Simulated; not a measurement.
# Geometry relaxation, with input and output: GeH4 (charge +1)

System: GeH4, charge +1, multiplicity 2.
Method: SVWN5/def2-TZVP, UKS.

The geometry was optimised with SVWN5/def2-TZVP. Figures and captions count atoms from 1; the log counts them from 0 in places.

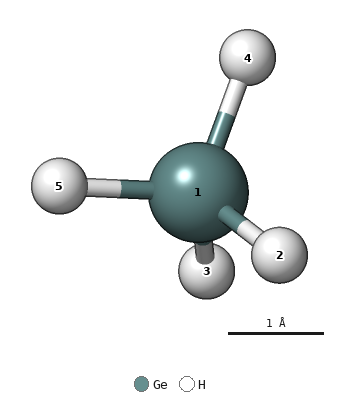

The starting structure (ball-and-stick view, seen at a tilt; atoms are numbered from 1 in the order of the input). Sticks mark near contacts. Bond lengths as drawn: Ge–H 1.54 Å.

### Input
```yaml
crystal:
  periodic: [false, false, false]
  atoms:
    - {symbol: Ge, position_ang: [0.000006, 0.000028, 0.000017]}
    - {symbol: H, position_ang: [1.149010, -0.756720, 0.681064]}
    - {symbol: H, position_ang: [-1.239750, -0.029961, 0.904889]}
    - {symbol: H, position_ang: [-0.329394, -0.669484, -1.341605]}
    - {symbol: H, position_ang: [0.420128, 1.456236, -0.244265]}
basis:
  gaussian:
    orbitals: def2-TZVP
total_charge: 1
magnetization:
  spin_polarized: true
  initial_magnetization: 1
hamiltonian:
  xc: {name: SVWN5}
relax: {}
```

Hardware: 1 thread of Arm Neoverse V2, 24 GiB of memory available, shared host.

Launched with:
```bash
dft run in.yaml --threads 1 --pin off --max-ram 3480MiB --events-out events.jsonl --progress --plain --runs-dir runs
```

### The program's output
```
The last accepted step is kept in runs//last_step.txt (removed where the run ends without a failure and the disk answers)
Functional definition: SVWN5
  name "SVWN5"
  exchange = slater_x
  correlation = vwn5_c
534 factors; their error is unknown
mean field evaluation 1: about -56482.6693 eV, gradient 1.5e1 eV
mean field evaluation 2: about -56481.2994 eV, gradient 1.9e1 eV
mean field evaluation 4: about -56483.1290 eV, gradient 8.5e0 eV
mean field evaluation 8: about -56483.3460 eV, gradient 7.0e0 eV
mean field evaluation 16: about -56484.0135 eV, gradient 4.1e-2 eV
mean field evaluation 32: about -56484.0124 eV, gradient 7.5e-2 eV
mean field -56484.01353990 eV, -2075.7492113520 hartree, gradient 8.2e-6 eV, S^2 0.752458; 4 other end points of the search recorded, 0 dependent functions left out
the calculation of the forces begins
reference -56484.01356750 eV, -2075.7492123662 hartree; 18, 17 occupied and 54, 55 virtual orbitals, 534 factors
relax step   1: F+E_penalty+E_count = -56484.01353990 eV  Δ(F+E_penalty+E_count) = +0.000e0 eV  max|allowed force component| = 1.173e0 eV/Å  Δτ_max = 0.0000 Å  (144 SCF iters, accepted)
these checks for a lower state are left out or cut short: starts, cluster_reference, orbital_swaps, neighbouring_geometries, increment
534 factors; their error is unknown
mean field -56484.58265285 eV, -2075.7701258669 hartree, gradient 1.7e-5 eV, S^2 0.752096; 1 other end points of the search recorded, 0 dependent functions left out
[... from here on the field's lines of each further geometry are left out, up to the last ...]
relax step   2: F+E_penalty+E_count = -56484.58265285 eV  Δ(F+E_penalty+E_count) = -5.691e-1 eV  max|allowed force component| = 3.999e-1 eV/Å  Δτ_max = 0.1962 Å  (53 SCF iters, accepted)
relax step   3: F+E_penalty+E_count = -56484.73402062 eV  Δ(F+E_penalty+E_count) = -1.514e-1 eV  max|allowed force component| = 2.293e-1 eV/Å  Δτ_max = 0.1804 Å  (24 SCF iters, accepted)
relax step   4: F+E_penalty+E_count = -56484.74253657 eV  Δ(F+E_penalty+E_count) = -8.516e-3 eV  max|allowed force component| = 6.806e-2 eV/Å  Δτ_max = 0.0190 Å  (23 SCF iters, accepted)
relax step   5: F+E_penalty+E_count = -56484.74325039 eV  Δ(F+E_penalty+E_count) = -7.138e-4 eV  max|allowed force component| = 7.847e-3 eV/Å  Δτ_max = 0.0058 Å  (24 SCF iters, accepted)
relax step   6: F+E_penalty+E_count = -56484.74358449 eV  Δ(F+E_penalty+E_count) = -3.341e-4 eV  max|allowed force component| = 1.342e-2 eV/Å  Δτ_max = 0.0203 Å  (26 SCF iters, accepted)
relax step   7: F+E_penalty+E_count = -56484.74452951 eV  Δ(F+E_penalty+E_count) = -9.450e-4 eV  max|allowed force component| = 2.196e-2 eV/Å  Δτ_max = 0.0207 Å  (26 SCF iters, accepted)
relax step   8: F+E_penalty+E_count = -56484.74481609 eV  Δ(F+E_penalty+E_count) = -2.866e-4 eV  max|allowed force component| = 4.219e-2 eV/Å  Δτ_max = 0.0061 Å  (25 SCF iters, accepted)
relax step   9: F+E_penalty+E_count = -56484.74608134 eV  Δ(F+E_penalty+E_count) = -1.265e-3 eV  max|allowed force component| = 1.332e-1 eV/Å  Δτ_max = 0.0259 Å  (26 SCF iters, accepted)
relax step  10: F+E_penalty+E_count = -56484.76693723 eV  Δ(F+E_penalty+E_count) = -2.086e-2 eV  max|allowed force component| = 4.714e-1 eV/Å  Δτ_max = 0.1951 Å  (33 SCF iters, accepted)
relax step  11: F+E_penalty+E_count = -56484.81316651 eV  Δ(F+E_penalty+E_count) = -4.623e-2 eV  max|allowed force component| = 5.682e-1 eV/Å  Δτ_max = 0.1962 Å  (29 SCF iters, accepted)
relax step  12: F+E_penalty+E_count = -56484.96096614 eV  Δ(F+E_penalty+E_count) = -1.478e-1 eV  max|allowed force component| = 4.650e-1 eV/Å  Δτ_max = 0.1991 Å  (28 SCF iters, accepted)
relax step  13: F+E_penalty+E_count = -56485.11283903 eV  Δ(F+E_penalty+E_count) = -1.519e-1 eV  max|allowed force component| = 3.159e-1 eV/Å  Δτ_max = 0.1961 Å  (30 SCF iters, accepted)
relax step  14: F+E_penalty+E_count = -56484.84747413 eV  Δ(F+E_penalty+E_count) = +2.654e-1 eV  max|allowed force component| = 4.873e0 eV/Å  Δτ_max = 0.1951 Å  (31 SCF iters, rejected (line search))
relax step  15: F+E_penalty+E_count = -56485.17353830 eV  Δ(F+E_penalty+E_count) = -6.070e-2 eV  max|allowed force component| = 3.718e-1 eV/Å  Δτ_max = 0.0952 Å  (27 SCF iters, accepted)
relax step  16: F+E_penalty+E_count = -56485.25535813 eV  Δ(F+E_penalty+E_count) = -8.182e-2 eV  max|allowed force component| = 5.950e-1 eV/Å  Δτ_max = 0.0975 Å  (27 SCF iters, accepted)
relax step  17: F+E_penalty+E_count = -56485.38727611 eV  Δ(F+E_penalty+E_count) = -1.319e-1 eV  max|allowed force component| = 3.822e-1 eV/Å  Δτ_max = 0.1463 Å  (31 SCF iters, accepted)
relax step  18: F+E_penalty+E_count = -56485.39965022 eV  Δ(F+E_penalty+E_count) = -1.237e-2 eV  max|allowed force component| = 8.342e-1 eV/Å  Δτ_max = 0.1955 Å  (31 SCF iters, accepted)
relax step  19: F+E_penalty+E_count = -56485.44072998 eV  Δ(F+E_penalty+E_count) = -4.108e-2 eV  max|allowed force component| = 2.399e-1 eV/Å  Δτ_max = 0.0967 Å  (27 SCF iters, accepted)
relax step  20: F+E_penalty+E_count = -56485.44545442 eV  Δ(F+E_penalty+E_count) = -4.724e-3 eV  max|allowed force component| = 4.255e-2 eV/Å  Δτ_max = 0.0187 Å  (27 SCF iters, accepted)
relax step  21: F+E_penalty+E_count = -56485.44578452 eV  Δ(F+E_penalty+E_count) = -3.301e-4 eV  max|allowed force component| = 1.126e-2 eV/Å  Δτ_max = 0.0124 Å  (27 SCF iters, accepted)
the calculation of the forces begins
reference -56485.44588417 eV, -2075.8018490328 hartree; 18, 17 occupied and 54, 55 virtual orbitals, 534 factors
relax step  22: F+E_penalty+E_count = -56485.44585731 eV  Δ(F+E_penalty+E_count) = -7.279e-5 eV  max|allowed force component| = 3.746e-3 eV/Å  Δτ_max = 0.0074 Å  (22 SCF iters, accepted)
534 factors; their error is unknown
mean field evaluation 192: about -56485.4287 eV, gradient 3.4e0 eV
```

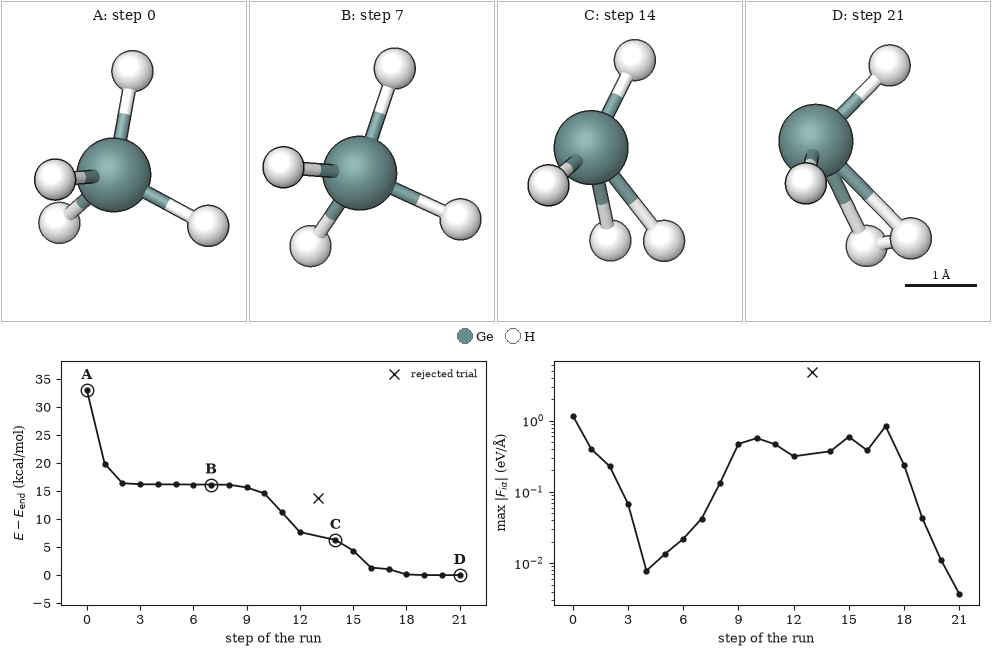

Frames of the relaxation (ball-and-stick view, seen at a tilt) above the curves, on which the letters mark them (the first geometry is step 0 here and step 1 in the log).

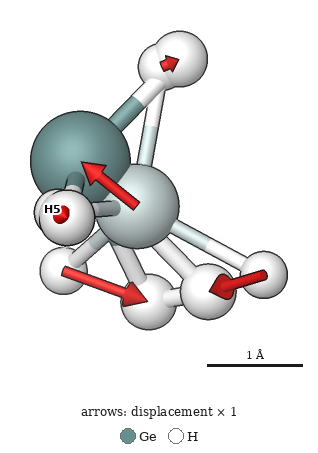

Start (faint) and end (solid) with the displacements as red arrows, at true length (ball-and-stick view, seen at a tilt). The two geometries are laid on each other by the best rigid fit. The atom that moves furthest after the best rigid fit is H3 (1.00 Å). Largest moves by element: H 1.00 Å, Ge 0.76 Å. Among the contacts that change: H2–H3 2.507 → 0.823 Å, Ge1–H2 1.535 → 1.962 Å, Ge1–H3 1.535 → 1.880 Å, Ge1–H4 1.535 → 1.547 Å. Among the angles that change: H2–Ge1–H3 109.5° → 24.6°, H2–Ge1–H5 109.5° → 88.3°, H2–Ge1–H4 109.5° → 88.6°. Over 21 geometry steps the energy falls by 33.0 kcal/mol. Largest force component: 1.2 eV/Å at the start, 0.0037 eV/Å at the end. The line search rejected the trial step at point 13 (counted from 0) and went back. (Atoms are counted from 1 in the order of the input.)

```
mean field -56485.44585731 eV, -2075.8018480457 hartree, gradient 1.5e-5 eV, S^2 0.750761; 1 other end points of the search recorded, 0 dependent functions left out
the calculation of the forces begins
reference -56485.44588417 eV, -2075.8018490328 hartree; 18, 17 occupied and 54, 55 virtual orbitals, 534 factors
Total energy: -56485.44588417 eV, -2075.8018490328 hartree
Atom 0 at    -0.434994     0.340128    -0.526042 Å, force    -0.002114    -0.000071     0.001174 eV/Å
Atom 1 at     0.388953    -0.566437     1.005985 Å, force    -0.003508     0.000555    -0.001579 eV/Å
Atom 2 at    -0.418534    -0.504348     1.153374 Å, force     0.003746     0.001123    -0.001526 eV/Å
Atom 3 at     0.015926    -0.840293    -1.418314 Å, force     0.001466     0.000610     0.001491 eV/Å
Atom 4 at     0.448649     1.571049    -0.214903 Å, force     0.000411    -0.002217     0.000440 eV/Å
Dipole moment:     0.146801    -0.162231     0.272881 e Å
```

### Trajectory as extended XYZ (Å, eV, eV/Å), 22 frames, from step=1 to step=22
```
5
Properties=species:S:1:pos:R:3:forces:R:3 step=1 energy=-56484.01354
Ge    0.0000    0.0000    0.0000    0.0000   0.0002  -0.0002
H     1.1490   -0.7567    0.6811    0.0527  -1.1726   0.3552
H    -1.2397   -0.0300    0.9049   -0.1383   0.4310   1.1399
H    -0.3294   -0.6695   -1.3416    0.7199  -0.1718  -0.9779
H     0.4201    1.4562   -0.2443   -0.6344   0.9132  -0.5170
5
Properties=species:S:1:pos:R:3:forces:R:3 step=2 energy=-56484.58265
Ge    0.0000    0.0000    0.0000    0.0000   0.0001  -0.0001
H     1.0676   -0.9344    0.6986   -0.3222  -0.2640  -0.0554
H    -1.1685    0.0600    1.0640    0.3136   0.1893   0.2059
H    -0.1567   -0.6507   -1.4328    0.3999   0.1287  -0.0072
H     0.2575    1.5251   -0.3298   -0.3913  -0.0541  -0.1432
5
Properties=species:S:1:pos:R:3:forces:R:3 step=3 energy=-56484.73402
Ge    0.0000    0.0000    0.0000    0.0000   0.0000   0.0000
H     0.9488   -1.0698    0.6890   -0.1592   0.1418  -0.1049
H    -1.0555    0.1443    1.1766    0.1744  -0.0099  -0.1611
H     0.0154   -0.6080   -1.4661    0.0217   0.0973   0.2157
H     0.0914    1.5335   -0.3995   -0.0370  -0.2293   0.0503
5
Properties=species:S:1:pos:R:3:forces:R:3 step=4 energy=-56484.74254
Ge    0.0000    0.0000    0.0000    0.0000   0.0000   0.0000
H     0.9311   -1.0709    0.6822   -0.0407   0.0490  -0.0304
H    -1.0374    0.1496    1.1750    0.0455  -0.0074  -0.0535
H     0.0287   -0.5993   -1.4557   -0.0027   0.0264   0.0654
H     0.0776    1.5206   -0.4014   -0.0021  -0.0681   0.0185
5
Properties=species:S:1:pos:R:3:forces:R:3 step=5 energy=-56484.74325
Ge    0.0000    0.0000    0.0000    0.0000   0.0000   0.0000
H     0.9283   -1.0664    0.6798    0.0039  -0.0065   0.0034
H    -1.0342    0.1487    1.1703   -0.0045   0.0014   0.0068
H     0.0278   -0.5973   -1.4504    0.0014  -0.0028  -0.0077
H     0.0781    1.5151   -0.3996   -0.0008   0.0078  -0.0026
5
Properties=species:S:1:pos:R:3:forces:R:3 step=6 energy=-56484.74358
Ge   -0.0029    0.0150   -0.0134   -0.0075   0.0106  -0.0134
H     0.9140   -1.0611    0.6801    0.0023  -0.0070   0.0073
H    -1.0242    0.1333    1.1751    0.0020  -0.0063   0.0050
H     0.0308   -0.6158   -1.4476    0.0010  -0.0053   0.0010
H     0.0823    1.5287   -0.3941    0.0022   0.0079   0.0001
5
Properties=species:S:1:pos:R:3:forces:R:3 step=7 energy=-56484.74453
Ge   -0.0060    0.0302   -0.0271   -0.0193   0.0068  -0.0211
H     0.8999   -1.0562    0.6813   -0.0054   0.0039   0.0074
H    -1.0142    0.1175    1.1802    0.0190  -0.0169  -0.0114
H     0.0337   -0.6339   -1.4451   -0.0023  -0.0011   0.0220
H     0.0867    1.5426   -0.3892    0.0080   0.0073   0.0032
5
Properties=species:S:1:pos:R:3:forces:R:3 step=8 energy=-56484.74482
Ge   -0.0069    0.0321   -0.0294   -0.0129   0.0369  -0.0422
H     0.8966   -1.0533    0.6829    0.0053  -0.0111   0.0124
H    -1.0113    0.1121    1.1796    0.0032  -0.0105   0.0073
H     0.0324   -0.6361   -1.4440    0.0008  -0.0077   0.0129
H     0.0892    1.5453   -0.3890    0.0036  -0.0077   0.0096
5
Properties=species:S:1:pos:R:3:forces:R:3 step=9 energy=-56484.74608
Ge   -0.0117    0.0439   -0.0431    0.0076   0.1332  -0.1110
H     0.8813   -1.0421    0.6882    0.0298  -0.0481   0.0322
H    -0.9979    0.0900    1.1792   -0.0345  -0.0025   0.0564
H     0.0297   -0.6514   -1.4395    0.0044  -0.0210  -0.0047
H     0.0986    1.5598   -0.3847   -0.0073  -0.0615   0.0271
5
Properties=species:S:1:pos:R:3:forces:R:3 step=10 energy=-56484.76694
Ge   -0.0467    0.1383   -0.1537    0.0469   0.3498  -0.3931
H     0.7626   -0.9611    0.7298    0.0827  -0.0267   0.2225
H    -0.8940   -0.0751    1.1813    0.0203  -0.0295  -0.0318
H     0.0132   -0.7731   -1.4097   -0.0979   0.1779   0.1094
H     0.1649    1.6711   -0.3477   -0.0520  -0.4714   0.0930
5
Properties=species:S:1:pos:R:3:forces:R:3 step=11 energy=-56484.81317
Ge   -0.0535    0.2058   -0.2662    0.1262  -0.4053  -0.0714
H     0.6629   -0.8535    0.8332   -0.1686   0.4067   0.1364
H    -0.7871   -0.2367    1.1500    0.2717   0.0107  -0.3723
H    -0.0485   -0.8520   -1.4144   -0.1623   0.5561   0.2497
H     0.2263    1.7365   -0.3025   -0.0671  -0.5682   0.0577
5
Properties=species:S:1:pos:R:3:forces:R:3 step=12 energy=-56484.96097
Ge   -0.0234    0.1979   -0.3327    0.0715  -0.4220   0.0779
H     0.5833   -0.7321    0.9695   -0.3812   0.4650  -0.1476
H    -0.6846   -0.3310    1.1014    0.3500  -0.0980  -0.2520
H    -0.1248   -0.8413   -1.4708   -0.0495   0.3401   0.2735
H     0.2496    1.7066   -0.2673    0.0092  -0.2852   0.0483
5
Properties=species:S:1:pos:R:3:forces:R:3 step=13 energy=-56485.11284
Ge   -0.0273    0.1988   -0.3920   -0.0585   0.0579  -0.3159
H     0.4488   -0.6162    1.0527   -0.1964   0.1175  -0.1113
H    -0.5363   -0.4207    1.0732    0.1456  -0.1355   0.1287
H    -0.1618   -0.8338   -1.4986    0.0359  -0.0639   0.1617
H     0.2766    1.6721   -0.2352    0.0733   0.0240   0.1368
5
Properties=species:S:1:pos:R:3:forces:R:3 step=14 energy=-56484.84747 accepted=F
Ge   -0.1432    0.2496   -0.4959   -0.8662   0.9059  -0.3937
H     0.3177   -0.4722    1.0637    4.8734   0.1016   0.3248
H    -0.3820   -0.5287    1.0487   -4.6710  -0.4548   0.1785
H    -0.1561   -0.9017   -1.4739    0.4130  -0.2292  -0.0364
H     0.3637    1.6531   -0.1425    0.2507  -0.3234  -0.0732
5
Properties=species:S:1:pos:R:3:forces:R:3 step=15 energy=-56485.17354
Ge   -0.1092    0.2276   -0.4310   -0.3718   0.2710  -0.2082
H     0.4268   -0.5628    1.0343   -0.0905  -0.0686   0.0500
H    -0.5042   -0.4618    1.0745    0.1906  -0.0330   0.0577
H    -0.1403   -0.8679   -1.4800    0.1559  -0.0714   0.0645
H     0.3269    1.6650   -0.1976    0.1158  -0.0980   0.0360
5
Properties=species:S:1:pos:R:3:forces:R:3 step=16 energy=-56485.25536
Ge   -0.1981    0.2576   -0.4575   -0.5950   0.3027  -0.2696
H     0.4141   -0.5434    1.0265   -0.0455  -0.1080   0.1043
H    -0.4747   -0.4795    1.0771    0.1922  -0.0540   0.1234
H    -0.1073   -0.8823   -1.4647    0.2528  -0.0184   0.0562
H     0.3660    1.6477   -0.1814    0.1954  -0.1223  -0.0143
5
Properties=species:S:1:pos:R:3:forces:R:3 step=17 energy=-56485.38728
Ge   -0.3324    0.3008   -0.4962   -0.3822   0.3014  -0.2777
H     0.4004   -0.5201    1.0201    0.1344  -0.0919   0.0797
H    -0.4356   -0.5025    1.0827   -0.0431  -0.0994   0.2259
H    -0.0539   -0.8878   -1.4392    0.1992   0.1101   0.0757
H     0.4216    1.6097   -0.1674    0.0917  -0.2202  -0.1036
5
Properties=species:S:1:pos:R:3:forces:R:3 step=18 energy=-56485.39965
Ge   -0.5104    0.3650   -0.5451    0.6672  -0.1016  -0.0444
H     0.3799   -0.5234    1.0432    0.7480   0.0750  -0.1802
H    -0.3961   -0.5548    1.1480   -0.8342  -0.0310   0.1144
H     0.0370   -0.8275   -1.4203   -0.2593   0.1922   0.1389
H     0.4896    1.5407   -0.2258   -0.3216  -0.1346  -0.0288
5
Properties=species:S:1:pos:R:3:forces:R:3 step=19 energy=-56485.44073
Ge   -0.4191    0.3409   -0.5243   -0.2399  -0.0006   0.0758
H     0.3940   -0.5456    1.0165    0.0455   0.0004  -0.0134
H    -0.4211   -0.5216    1.1254   -0.0479  -0.0024   0.0551
H     0.0004   -0.8385   -1.4045    0.0923  -0.1647  -0.1552
H     0.4458    1.5650   -0.2130    0.1501   0.1673   0.0377
5
Properties=species:S:1:pos:R:3:forces:R:3 step=20 energy=-56485.44545
Ge   -0.4378    0.3414   -0.5253   -0.0149  -0.0017   0.0051
H     0.3921   -0.5505    1.0063   -0.0170  -0.0046   0.0088
H    -0.4197   -0.5141    1.1419    0.0115  -0.0046   0.0202
H     0.0131   -0.8399   -1.4112    0.0044  -0.0316  -0.0389
H     0.4523    1.5632   -0.2115    0.0160   0.0425   0.0047
5
Properties=species:S:1:pos:R:3:forces:R:3 step=21 energy=-56485.44579
Ge   -0.4364    0.3404   -0.5257   -0.0004   0.0028  -0.0064
H     0.3889   -0.5610    1.0009    0.0068  -0.0079   0.0113
H    -0.4183   -0.5057    1.1509   -0.0050  -0.0005   0.0062
H     0.0160   -0.8417   -1.4145   -0.0011  -0.0011  -0.0080
H     0.4498    1.5681   -0.2115   -0.0004   0.0068  -0.0031
5
Properties=species:S:1:pos:R:3:forces:R:3 step=22 energy=-56485.44586
Ge   -0.4350    0.3401   -0.5260   -0.0021  -0.0001   0.0012
H     0.3890   -0.5664    1.0060   -0.0035   0.0006  -0.0016
H    -0.4185   -0.5043    1.1534    0.0037   0.0011  -0.0015
H     0.0159   -0.8403   -1.4183    0.0015   0.0006   0.0015
H     0.4486    1.5710   -0.2149    0.0004  -0.0022   0.0004
```

### Summary

| quantity | value |
| --- | --- |
| outcome | converged |
| total energy | −2075.801849 hartree |
| basis functions | 72 |
| largest force | 0.004 eV/Å |
| ⟨S²⟩ | 0.751 |
| SCF solution under orbital rotations | stable |
| wall time | 23 s |
| peak memory | 0.11 GiB |
